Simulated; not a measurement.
SnH₄SCl₂: molecular dynamics (part 1 of 5)

- system: SnH₄SCl₂
- method: RKS PBE-D4/def2-SVP

It belongs to a series of runs on one base structure; here: dynamics from the highest image of the converged band. Figures and captions count atoms from 1; the log counts them from 0 in places.

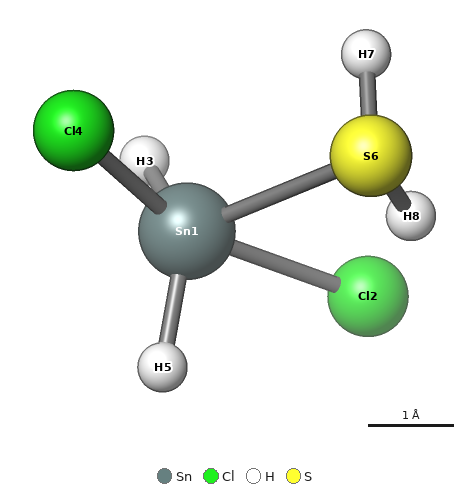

Fig. 1: The structure as given in the input (ball-and-stick view, seen at an oblique angle; atoms are numbered from 1 in the order of the input). Sticks mark near contacts. Bond lengths as drawn: Cl–Sn 2.42 to 2.68 Å, H–S 1.36 to 1.50 Å, H–Sn 1.71 to 1.72 Å and S–Sn 2.68 Å.

## Input
```yaml
crystal:
  periodic: [false, false, false]
  atoms:
    - { symbol: Sn, position_ang: [0.102721, 0.21892, 0.021238] }
    - { symbol: Cl, position_ang: [0.88811, -0.610277, 2.448881] }
    - { symbol: H, position_ang: [1.540515, -0.48837, -0.591974] }
    - { symbol: Cl, position_ang: [-0.359927, 1.710004, -1.828306] }
    - { symbol: H, position_ang: [-1.443502, -0.476639, 0.269144] }
    - { symbol: S, position_ang: [0.352386, 2.370489, 1.606655] }
    - { symbol: H, position_ang: [1.633028, 2.59796, 1.195931] }
    - { symbol: H, position_ang: [0.734169, 1.183714, 2.43223] }
basis:
  gaussian: { orbitals: def2-SVP }
hamiltonian:
  xc: pbe
  dispersion: d4
md:
  timestep: 0.5
  n_steps: 200
  ensemble: nve
  temperature: 300.0
  initial_velocities: maxwell_boltzmann
  seed: 11799
```

Run on 2 threads of Arm Neoverse V2, 24 GiB of memory available, shared host.

Command:
```bash
dft run input.yaml --threads 2 --pin off --max-ram 3072MiB --backend cpu --events-out ev --progress --plain --runs-dir out
```

## The program's output
```
Engine: dft, aarch64-unknown-linux-gnu
Functional definition: PBE
  parameter kappa = 0.804
  parameter beta = 0.06672455060314922
  exchange = pbe_x(kappa = kappa, mu = beta*pi^2/3)
  correlation = pbe_c(beta = beta)
1118 factors; their error is unknown
mean field evaluation 1: about -41750.6005 eV, gradient 2.2e1 eV
mean field evaluation 2: about -41747.9820 eV, gradient 3.7e1 eV
mean field evaluation 4: about -41752.0264 eV, gradient 2.1e0 eV
mean field evaluation 8: about -41752.0409 eV, gradient 6.5e-2 eV
mean field evaluation 16: about -41751.9938 eV, gradient 6.1e-5 eV
mean field -41751.99380272 eV, -1534.3574717319 hartree, gradient 6.1e-5 eV, S^2 0.000000; 0 other end points of the search recorded, 0 dependent functions left out
the calculation of the forces begins
reference -41751.99383965 eV, -1534.3574730891 hartree; 38, 38 occupied and 62, 62 virtual orbitals, 1118 factors
md step     0: t =     0.00 fs  T =   300.0 K  F+E_penalty+E_count = -41752.24997570 eV  E_kin = 0.232668 eV  conserved = -41752.01730770 eV  (25 SCF iters)
these checks for a lower state are left out or cut short: starts, cluster_reference, orbital_swaps, neighbouring_geometries, increment
1118 factors; their error is unknown
mean field -41751.99132799 eV, -1534.3573807873 hartree, gradient 7.2e-5 eV, S^2 0.000000; 0 other end points of the search recorded, 0 dependent functions left out
the calculation of the forces begins
reference -41751.99136491 eV, -1534.3573821444 hartree; 38, 38 occupied and 62, 62 virtual orbitals, 1118 factors
md step     1: t =     0.50 fs  T =   296.9 K  F+E_penalty+E_count = -41752.24759209 eV  E_kin = 0.230285 eV  conserved = -41752.01730722 eV  (25 SCF iters)
[... from here on the SCF iterations and repeated set-up lines of each step are left out, up to the last step ...]
md step     2: t =     1.00 fs  T =   288.0 K  F+E_penalty+E_count = -41752.24064187 eV  E_kin = 0.223375 eV  conserved = -41752.01726654 eV  (25 SCF iters)
md step     3: t =     1.50 fs  T =   274.2 K  F+E_penalty+E_count = -41752.22985305 eV  E_kin = 0.212664 eV  conserved = -41752.01718888 eV  (25 SCF iters)
md step     4: t =     2.00 fs  T =   257.2 K  F+E_penalty+E_count = -41752.21652430 eV  E_kin = 0.199438 eV  conserved = -41752.01708649 eV  (25 SCF iters)
md step     5: t =     2.50 fs  T =   239.0 K  F+E_penalty+E_count = -41752.20233279 eV  E_kin = 0.185356 eV  conserved = -41752.01697634 eV  (25 SCF iters)
md step     6: t =     3.00 fs  T =   222.0 K  F+E_penalty+E_count = -41752.18906214 eV  E_kin = 0.172185 eV  conserved = -41752.01687756 eV  (25 SCF iters)
md step     7: t =     3.50 fs  T =   208.2 K  F+E_penalty+E_count = -41752.17830404 eV  E_kin = 0.161497 eV  conserved = -41752.01680660 eV  (25 SCF iters)
md step     8: t =     4.00 fs  T =   199.1 K  F+E_penalty+E_count = -41752.17120112 eV  E_kin = 0.154427 eV  conserved = -41752.01677435 eV  (25 SCF iters)
md step     9: t =     4.50 fs  T =   195.3 K  F+E_penalty+E_count = -41752.16827984 eV  E_kin = 0.151496 eV  conserved = -41752.01678392 eV  (25 SCF iters)
md step    10: t =     5.00 fs  T =   196.7 K  F+E_penalty+E_count = -41752.16940157 eV  E_kin = 0.152570 eV  conserved = -41752.01683111 eV  (25 SCF iters)
md step    11: t =     5.50 fs  T =   202.3 K  F+E_penalty+E_count = -41752.17383288 eV  E_kin = 0.156927 eV  conserved = -41752.01690574 eV  (25 SCF iters)
md step    12: t =     6.00 fs  T =   210.7 K  F+E_penalty+E_count = -41752.18041430 eV  E_kin = 0.163423 eV  conserved = -41752.01699179 eV  (24 SCF iters)
md step    13: t =     6.50 fs  T =   220.1 K  F+E_penalty+E_count = -41752.18779752 eV  E_kin = 0.170724 eV  conserved = -41752.01707360 eV  (25 SCF iters)
md step    14: t =     7.00 fs  T =   228.9 K  F+E_penalty+E_count = -41752.19468932 eV  E_kin = 0.177552 eV  conserved = -41752.01713775 eV  (25 SCF iters)
md step    15: t =     7.50 fs  T =   235.8 K  F+E_penalty+E_count = -41752.20005524 eV  E_kin = 0.182879 eV  conserved = -41752.01717647 eV  (25 SCF iters)
md step    16: t =     8.00 fs  T =   239.9 K  F+E_penalty+E_count = -41752.20323961 eV  E_kin = 0.186051 eV  conserved = -41752.01718845 eV  (25 SCF iters)
md step    17: t =     8.50 fs  T =   240.9 K  F+E_penalty+E_count = -41752.20398845 eV  E_kin = 0.186811 eV  conserved = -41752.01717749 eV  (25 SCF iters)
md step    18: t =     9.00 fs  T =   238.8 K  F+E_penalty+E_count = -41752.20239092 eV  E_kin = 0.185239 eV  conserved = -41752.01715182 eV  (25 SCF iters)
md step    19: t =     9.50 fs  T =   234.2 K  F+E_penalty+E_count = -41752.19876498 eV  E_kin = 0.181646 eV  conserved = -41752.01711945 eV  (24 SCF iters)
md step    20: t =    10.00 fs  T =   227.5 K  F+E_penalty+E_count = -41752.19353224 eV  E_kin = 0.176444 eV  conserved = -41752.01708784 eV  (26 SCF iters)
md step    21: t =    10.50 fs  T =   219.3 K  F+E_penalty+E_count = -41752.18710758 eV  E_kin = 0.170046 eV  conserved = -41752.01706131 eV  (25 SCF iters)
md step    22: t =    11.00 fs  T =   209.9 K  F+E_penalty+E_count = -41752.17983172 eV  E_kin = 0.162790 eV  conserved = -41752.01704192 eV  (25 SCF iters)
md step    23: t =    11.50 fs  T =   199.8 K  F+E_penalty+E_count = -41752.17195111 eV  E_kin = 0.154924 eV  conserved = -41752.01702744 eV  (26 SCF iters)
md step    24: t =    12.00 fs  T =   189.1 K  F+E_penalty+E_count = -41752.16365111 eV  E_kin = 0.146638 eV  conserved = -41752.01701318 eV  (26 SCF iters)
md step    25: t =    12.50 fs  T =   178.1 K  F+E_penalty+E_count = -41752.15512558 eV  E_kin = 0.138131 eV  conserved = -41752.01699411 eV  (26 SCF iters)
md step    26: t =    13.00 fs  T =   167.2 K  F+E_penalty+E_count = -41752.14665748 eV  E_kin = 0.129692 eV  conserved = -41752.01696590 eV  (26 SCF iters)
md step    27: t =    13.50 fs  T =   157.0 K  F+E_penalty+E_count = -41752.13868111 eV  E_kin = 0.121753 eV  conserved = -41752.01692781 eV  (26 SCF iters)
md step    28: t =    14.00 fs  T =   148.2 K  F+E_penalty+E_count = -41752.13178863 eV  E_kin = 0.114905 eV  conserved = -41752.01688403 eV  (26 SCF iters)
md step    29: t =    14.50 fs  T =   141.6 K  F+E_penalty+E_count = -41752.12665989 eV  E_kin = 0.109816 eV  conserved = -41752.01684391 eV  (26 SCF iters)
md step    30: t =    15.00 fs  T =   138.1 K  F+E_penalty+E_count = -41752.12391679 eV  E_kin = 0.107098 eV  conserved = -41752.01681879 eV  (25 SCF iters)
md step    31: t =    15.50 fs  T =   138.1 K  F+E_penalty+E_count = -41752.12394266 eV  E_kin = 0.107124 eV  conserved = -41752.01681912 eV  (25 SCF iters)
md step    32: t =    16.00 fs  T =   141.7 K  F+E_penalty+E_count = -41752.12672535 eV  E_kin = 0.109876 eV  conserved = -41752.01684919 eV  (26 SCF iters)
md step    33: t =    16.50 fs  T =   148.1 K  F+E_penalty+E_count = -41752.13179323 eV  E_kin = 0.114888 eV  conserved = -41752.01690494 eV  (26 SCF iters)
md step    34: t =    17.00 fs  T =   156.4 K  F+E_penalty+E_count = -41752.13827831 eV  E_kin = 0.121304 eV  conserved = -41752.01697444 eV  (26 SCF iters)
md step    35: t =    17.50 fs  T =   165.1 K  F+E_penalty+E_count = -41752.14509687 eV  E_kin = 0.128054 eV  conserved = -41752.01704276 eV  (26 SCF iters)
md step    36: t =    18.00 fs  T =   172.9 K  F+E_penalty+E_count = -41752.15118699 eV  E_kin = 0.134092 eV  conserved = -41752.01709479 eV  (26 SCF iters)
md step    37: t =    18.50 fs  T =   178.7 K  F+E_penalty+E_count = -41752.15573606 eV  E_kin = 0.138615 eV  conserved = -41752.01712119 eV  (26 SCF iters)
md step    38: t =    19.00 fs  T =   182.1 K  F+E_penalty+E_count = -41752.15832962 eV  E_kin = 0.141210 eV  conserved = -41752.01711931 eV  (26 SCF iters)
md step    39: t =    19.50 fs  T =   183.0 K  F+E_penalty+E_count = -41752.15899555 eV  E_kin = 0.141903 eV  conserved = -41752.01709305 eV  (26 SCF iters)
md step    40: t =    20.00 fs  T =   181.9 K  F+E_penalty+E_count = -41752.15814618 eV  E_kin = 0.141095 eV  conserved = -41752.01705109 eV  (26 SCF iters)
md step    41: t =    20.50 fs  T =   179.8 K  F+E_penalty+E_count = -41752.15644503 eV  E_kin = 0.139441 eV  conserved = -41752.01700373 eV  (26 SCF iters)
md step    42: t =    21.00 fs  T =   177.5 K  F+E_penalty+E_count = -41752.15463922 eV  E_kin = 0.137677 eV  conserved = -41752.01696214 eV  (26 SCF iters)
md step    43: t =    21.50 fs  T =   175.9 K  F+E_penalty+E_count = -41752.15338826 eV  E_kin = 0.136454 eV  conserved = -41752.01693457 eV  (25 SCF iters)
md step    44: t =    22.00 fs  T =   175.6 K  F+E_penalty+E_count = -41752.15312660 eV  E_kin = 0.136200 eV  conserved = -41752.01692681 eV  (25 SCF iters)
md step    45: t =    22.50 fs  T =   176.7 K  F+E_penalty+E_count = -41752.15397444 eV  E_kin = 0.137034 eV  conserved = -41752.01694043 eV  (26 SCF iters)
md step    46: t =    23.00 fs  T =   178.9 K  F+E_penalty+E_count = -41752.15571207 eV  E_kin = 0.138739 eV  conserved = -41752.01697306 eV  (26 SCF iters)
md step    47: t =    23.50 fs  T =   181.5 K  F+E_penalty+E_count = -41752.15781792 eV  E_kin = 0.140799 eV  conserved = -41752.01701859 eV  (25 SCF iters)
md step    48: t =    24.00 fs  T =   183.7 K  F+E_penalty+E_count = -41752.15956535 eV  E_kin = 0.142497 eV  conserved = -41752.01706842 eV  (25 SCF iters)
md step    49: t =    24.50 fs  T =   184.4 K  F+E_penalty+E_count = -41752.16016309 eV  E_kin = 0.143051 eV  conserved = -41752.01711206 eV  (25 SCF iters)
md step    50: t =    25.00 fs  T =   182.8 K  F+E_penalty+E_count = -41752.15892142 eV  E_kin = 0.141782 eV  conserved = -41752.01713909 eV  (26 SCF iters)
md step    51: t =    25.50 fs  T =   178.3 K  F+E_penalty+E_count = -41752.15541612 eV  E_kin = 0.138275 eV  conserved = -41752.01714149 eV  (26 SCF iters)
md step    52: t =    26.00 fs  T =   170.8 K  F+E_penalty+E_count = -41752.14961678 eV  E_kin = 0.132502 eV  conserved = -41752.01711502 eV  (26 SCF iters)
md step    53: t =    26.50 fs  T =   161.0 K  F+E_penalty+E_count = -41752.14194755 eV  E_kin = 0.124886 eV  conserved = -41752.01706194 eV  (26 SCF iters)
md step    54: t =    27.00 fs  T =   149.9 K  F+E_penalty+E_count = -41752.13324923 eV  E_kin = 0.116258 eV  conserved = -41752.01699122 eV  (26 SCF iters)
md step    55: t =    27.50 fs  T =   138.9 K  F+E_penalty+E_count = -41752.12463624 eV  E_kin = 0.107719 eV  conserved = -41752.01691745 eV  (26 SCF iters)
md step    56: t =    28.00 fs  T =   129.5 K  F+E_penalty+E_count = -41752.11727013 eV  E_kin = 0.100414 eV  conserved = -41752.01685645 eV  (26 SCF iters)
md step    57: t =    28.50 fs  T =   122.9 K  F+E_penalty+E_count = -41752.11210973 eV  E_kin = 0.095289 eV  conserved = -41752.01682120 eV  (26 SCF iters)
md step    58: t =    29.00 fs  T =   119.8 K  F+E_penalty+E_count = -41752.10971071 eV  E_kin = 0.092894 eV  conserved = -41752.01681700 eV  (26 SCF iters)
md step    59: t =    29.50 fs  T =   120.3 K  F+E_penalty+E_count = -41752.11014114 eV  E_kin = 0.093301 eV  conserved = -41752.01684061 eV  (26 SCF iters)
md step    60: t =    30.00 fs  T =   124.0 K  F+E_penalty+E_count = -41752.11303330 eV  E_kin = 0.096152 eV  conserved = -41752.01688114 eV  (26 SCF iters)
md step    61: t =    30.50 fs  T =   130.0 K  F+E_penalty+E_count = -41752.11774656 eV  E_kin = 0.100821 eV  conserved = -41752.01692559 eV  (26 SCF iters)
md step    62: t =    31.00 fs  T =   137.5 K  F+E_penalty+E_count = -41752.12357171 eV  E_kin = 0.106609 eV  conserved = -41752.01696250 eV  (27 SCF iters)
md step    63: t =    31.50 fs  T =   145.6 K  F+E_penalty+E_count = -41752.12990998 eV  E_kin = 0.112925 eV  conserved = -41752.01698542 eV  (26 SCF iters)
md step    64: t =    32.00 fs  T =   153.9 K  F+E_penalty+E_count = -41752.13637768 eV  E_kin = 0.119384 eV  conserved = -41752.01699367 eV  (26 SCF iters)
md step    65: t =    32.50 fs  T =   162.2 K  F+E_penalty+E_count = -41752.14282366 eV  E_kin = 0.125833 eV  conserved = -41752.01699045 eV  (26 SCF iters)
md step    66: t =    33.00 fs  T =   170.6 K  F+E_penalty+E_count = -41752.14927879 eV  E_kin = 0.132297 eV  conserved = -41752.01698183 eV  (26 SCF iters)
md step    67: t =    33.50 fs  T =   179.1 K  F+E_penalty+E_count = -41752.15586528 eV  E_kin = 0.138891 eV  conserved = -41752.01697411 eV  (26 SCF iters)
md step    68: t =    34.00 fs  T =   187.9 K  F+E_penalty+E_count = -41752.16269951 eV  E_kin = 0.145728 eV  conserved = -41752.01697198 eV  (25 SCF iters)
md step    69: t =    34.50 fs  T =   197.1 K  F+E_penalty+E_count = -41752.16981312 eV  E_kin = 0.152835 eV  conserved = -41752.01697857 eV  (25 SCF iters)
md step    70: t =    35.00 fs  T =   206.4 K  F+E_penalty+E_count = -41752.17710321 eV  E_kin = 0.160109 eV  conserved = -41752.01699428 eV  (25 SCF iters)
md step    71: t =    35.50 fs  T =   215.7 K  F+E_penalty+E_count = -41752.18432045 eV  E_kin = 0.167302 eV  conserved = -41752.01701820 eV  (25 SCF iters)
md step    72: t =    36.00 fs  T =   224.4 K  F+E_penalty+E_count = -41752.19108932 eV  E_kin = 0.174043 eV  conserved = -41752.01704682 eV  (25 SCF iters)
md step    73: t =    36.50 fs  T =   231.9 K  F+E_penalty+E_count = -41752.19696112 eV  E_kin = 0.179886 eV  conserved = -41752.01707528 eV  (25 SCF iters)
md step    74: t =    37.00 fs  T =   237.8 K  F+E_penalty+E_count = -41752.20149031 eV  E_kin = 0.184392 eV  conserved = -41752.01709818 eV  (25 SCF iters)
md step    75: t =    37.50 fs  T =   241.4 K  F+E_penalty+E_count = -41752.20432434 eV  E_kin = 0.187215 eV  conserved = -41752.01710961 eV  (24 SCF iters)
md step    76: t =    38.00 fs  T =   242.7 K  F+E_penalty+E_count = -41752.20529618 eV  E_kin = 0.188192 eV  conserved = -41752.01710467 eV  (26 SCF iters)
md step    77: t =    38.50 fs  T =   241.7 K  F+E_penalty+E_count = -41752.20449921 eV  E_kin = 0.187418 eV  conserved = -41752.01708071 eV  (26 SCF iters)
md step    78: t =    39.00 fs  T =   238.9 K  F+E_penalty+E_count = -41752.20232327 eV  E_kin = 0.185284 eV  conserved = -41752.01703971 eV  (26 SCF iters)
md step    79: t =    39.50 fs  T =   235.2 K  F+E_penalty+E_count = -41752.19942572 eV  E_kin = 0.182438 eV  conserved = -41752.01698793 eV  (25 SCF iters)
md step    80: t =    40.00 fs  T =   231.7 K  F+E_penalty+E_count = -41752.19662835 eV  E_kin = 0.179692 eV  conserved = -41752.01693628 eV  (26 SCF iters)
md step    81: t =    40.50 fs  T =   229.3 K  F+E_penalty+E_count = -41752.19474559 eV  E_kin = 0.177848 eV  conserved = -41752.01689718 eV  (26 SCF iters)
md step    82: t =    41.00 fs  T =   228.9 K  F+E_penalty+E_count = -41752.19438579 eV  E_kin = 0.177504 eV  conserved = -41752.01688199 eV  (25 SCF iters)
md step    83: t =    41.50 fs  T =   230.7 K  F+E_penalty+E_count = -41752.19578208 eV  E_kin = 0.178887 eV  conserved = -41752.01689519 eV  (25 SCF iters)
md step    84: t =    42.00 fs  T =   234.4 K  F+E_penalty+E_count = -41752.19872110 eV  E_kin = 0.181788 eV  conserved = -41752.01693314 eV  (26 SCF iters)
md step    85: t =    42.50 fs  T =   239.3 K  F+E_penalty+E_count = -41752.20259987 eV  E_kin = 0.185615 eV  conserved = -41752.01698499 eV  (26 SCF iters)
md step    86: t =    43.00 fs  T =   244.4 K  F+E_penalty+E_count = -41752.20659668 eV  E_kin = 0.189561 eV  conserved = -41752.01703536 eV  (26 SCF iters)
md step    87: t =    43.50 fs  T =   248.6 K  F+E_penalty+E_count = -41752.20990233 eV  E_kin = 0.192831 eV  conserved = -41752.01707115 eV  (25 SCF iters)
md step    88: t =    44.00 fs  T =   251.2 K  F+E_penalty+E_count = -41752.21193053 eV  E_kin = 0.194846 eV  conserved = -41752.01708407 eV  (25 SCF iters)
md step    89: t =    44.50 fs  T =   251.9 K  F+E_penalty+E_count = -41752.21245193 eV  E_kin = 0.195379 eV  conserved = -41752.01707261 eV  (25 SCF iters)
md step    90: t =    45.00 fs  T =   250.9 K  F+E_penalty+E_count = -41752.21162324 eV  E_kin = 0.194582 eV  conserved = -41752.01704106 eV  (25 SCF iters)
md step    91: t =    45.50 fs  T =   248.8 K  F+E_penalty+E_count = -41752.20992291 eV  E_kin = 0.192925 eV  conserved = -41752.01699836 eV  (25 SCF iters)
md step    92: t =    46.00 fs  T =   246.4 K  F+E_penalty+E_count = -41752.20802128 eV  E_kin = 0.191068 eV  conserved = -41752.01695330 eV  (25 SCF iters)
md step    93: t =    46.50 fs  T =   244.6 K  F+E_penalty+E_count = -41752.20663242 eV  E_kin = 0.189718 eV  conserved = -41752.01691469 eV  (25 SCF iters)
md step    94: t =    47.00 fs  T =   244.3 K  F+E_penalty+E_count = -41752.20637412 eV  E_kin = 0.189485 eV  conserved = -41752.01688951 eV  (25 SCF iters)
md step    95: t =    47.50 fs  T =   246.0 K  F+E_penalty+E_count = -41752.20766144 eV  E_kin = 0.190780 eV  conserved = -41752.01688103 eV  (24 SCF iters)
md step    96: t =    48.00 fs  T =   249.8 K  F+E_penalty+E_count = -41752.21064877 eV  E_kin = 0.193759 eV  conserved = -41752.01688964 eV  (25 SCF iters)
md step    97: t =    48.50 fs  T =   255.7 K  F+E_penalty+E_count = -41752.21522019 eV  E_kin = 0.198307 eV  conserved = -41752.01691290 eV  (24 SCF iters)
md step    98: t =    49.00 fs  T =   263.1 K  F+E_penalty+E_count = -41752.22102672 eV  E_kin = 0.204081 eV  conserved = -41752.01694600 eV  (25 SCF iters)
md step    99: t =    49.50 fs  T =   271.5 K  F+E_penalty+E_count = -41752.22756222 eV  E_kin = 0.210580 eV  conserved = -41752.01698242 eV  (24 SCF iters)
md step   100: t =    50.00 fs  T =   280.1 K  F+E_penalty+E_count = -41752.23426643 eV  E_kin = 0.217252 eV  conserved = -41752.01701486 eV  (24 SCF iters)
md step   101: t =    50.50 fs  T =   288.3 K  F+E_penalty+E_count = -41752.24063974 eV  E_kin = 0.223603 eV  conserved = -41752.01703698 eV  (25 SCF iters)
md step   102: t =    51.00 fs  T =   295.7 K  F+E_penalty+E_count = -41752.24634819 eV  E_kin = 0.229304 eV  conserved = -41752.01704393 eV  (25 SCF iters)
md step   103: t =    51.50 fs  T =   302.1 K  F+E_penalty+E_count = -41752.25129866 eV  E_kin = 0.234265 eV  conserved = -41752.01703412 eV  (25 SCF iters)
md step   104: t =    52.00 fs  T =   307.7 K  F+E_penalty+E_count = -41752.25566054 eV  E_kin = 0.238650 eV  conserved = -41752.01701055 eV  (25 SCF iters)
md step   105: t =    52.50 fs  T =   313.1 K  F+E_penalty+E_count = -41752.25981831 eV  E_kin = 0.242838 eV  conserved = -41752.01698065 eV  (26 SCF iters)
md step   106: t =    53.00 fs  T =   318.9 K  F+E_penalty+E_count = -41752.26425515 eV  E_kin = 0.247301 eV  conserved = -41752.01695429 eV  (25 SCF iters)
md step   107: t =    53.50 fs  T =   325.5 K  F+E_penalty+E_count = -41752.26939410 eV  E_kin = 0.252452 eV  conserved = -41752.01694165 eV  (24 SCF iters)
md step   108: t =    54.00 fs  T =   333.3 K  F+E_penalty+E_count = -41752.27544147 eV  E_kin = 0.258493 eV  conserved = -41752.01694892 eV  (25 SCF iters)
md step   109: t =    54.50 fs  T =   342.1 K  F+E_penalty+E_count = -41752.28229158 eV  E_kin = 0.265316 eV  conserved = -41752.01697537 eV  (25 SCF iters)
md step   110: t =    55.00 fs  T =   351.4 K  F+E_penalty+E_count = -41752.28953444 eV  E_kin = 0.272521 eV  conserved = -41752.01701377 eV  (24 SCF iters)
md step   111: t =    55.50 fs  T =   360.4 K  F+E_penalty+E_count = -41752.29656714 eV  E_kin = 0.279515 eV  conserved = -41752.01705250 eV  (24 SCF iters)
md step   112: t =    56.00 fs  T =   368.4 K  F+E_penalty+E_count = -41752.30277064 eV  E_kin = 0.285690 eV  conserved = -41752.01708065 eV  (24 SCF iters)
md step   113: t =    56.50 fs  T =   374.7 K  F+E_penalty+E_count = -41752.30768415 eV  E_kin = 0.290593 eV  conserved = -41752.01709091 eV  (24 SCF iters)
md step   114: t =    57.00 fs  T =   379.1 K  F+E_penalty+E_count = -41752.31112139 eV  E_kin = 0.294040 eV  conserved = -41752.01708178 eV  (25 SCF iters)
md step   115: t =    57.50 fs  T =   381.8 K  F+E_penalty+E_count = -41752.31319836 eV  E_kin = 0.296141 eV  conserved = -41752.01705731 eV  (24 SCF iters)
```
